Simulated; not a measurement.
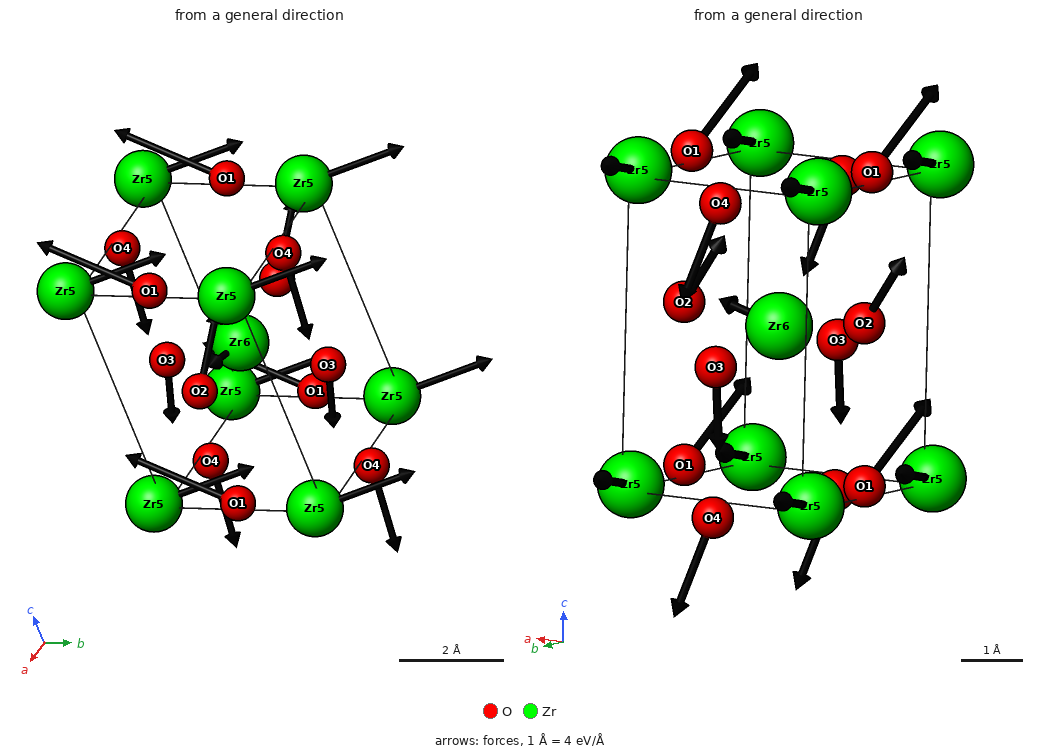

A spheres-only rendering, viewed from two general directions. Atoms at the boundary of the simulation cell (the box) are drawn once for each face, edge or corner they touch. The arrows are the computed forces on the atoms.

System: ZrO$_{2}$. Setup: DFT, PAW plane waves, r2SCAN; an energy cutoff of 500 eV, 5×5×4 k-mesh, cold smearing of 0.16 eV, no spin polarisation.

Q: Is the structure at rest?

A: No. The atoms still feel forces of up to about 8.3 eV/Å, far above a usual threshold of 0.01 to 0.03 eV/Å.

Q: Identify the atom with the maximum force.

A: O1, about 8.3 eV/Å.

Q: Give the mean magnitude of the force by element.

A: Mean magnitudes: about Zr 4.8 eV/Å, O 6 eV/Å.

The model is a known structure type with the cell strained and the atoms shaken on purpose; its atoms and cell weren't optimised. It was run through an electronic-structure code as a DFT input.

The run behind this (6 atoms in its input) needed 28 s (wall time) on 2 threads (processor not recorded). The program was a development build.
